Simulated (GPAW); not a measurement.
# How bonding lowers the inner potential of Cu₃Ge

Cu₃Ge, orthorhombic, space group Pmmn (No. 59), a = 4.238 Å, b = 5.342 Å and c = 4.597 Å. An unrelaxed 9.2 Å thick slab with its faces normal to [001] was run with PBE in GPAW. The curves are averages over planes parallel to the faces: above, the electron density less that of free spherical atoms; below, what this does to the electrostatic potential. Grey lines mark the atomic planes; the vacuum lies on both sides.

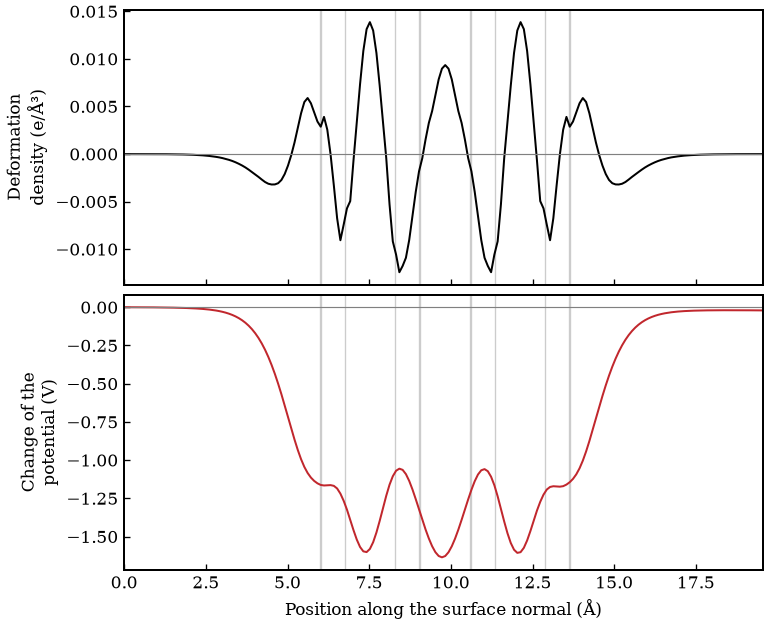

Averaged over the slab the potential changes by −1.39 V. Superposed free atoms alone have a mean inner potential of 22.15 V, so the slab comes to 20.76 V. Free atoms have wide outer clouds; in the solid these are drawn in, which lowers the mean potential. An electron wave that passes through is shifted in phase by this potential, which is how electron holography measures it. The run says nothing on whether this crystal structure is the stable one.

Values given without a source come from calculations.

Run times and hardware (GPAW, PBE, Cu3Ge, cutoff 450 eV), all on 4 MPI ranks of Arm Neoverse V1, shared host:

| run | atoms | k-mesh | wall time |
| --- | --- | --- | --- |
| SCF and density | 8 | 6×5×5 | 32 s |
| slab of the crystal | – | 4×3×1 | 71 s |
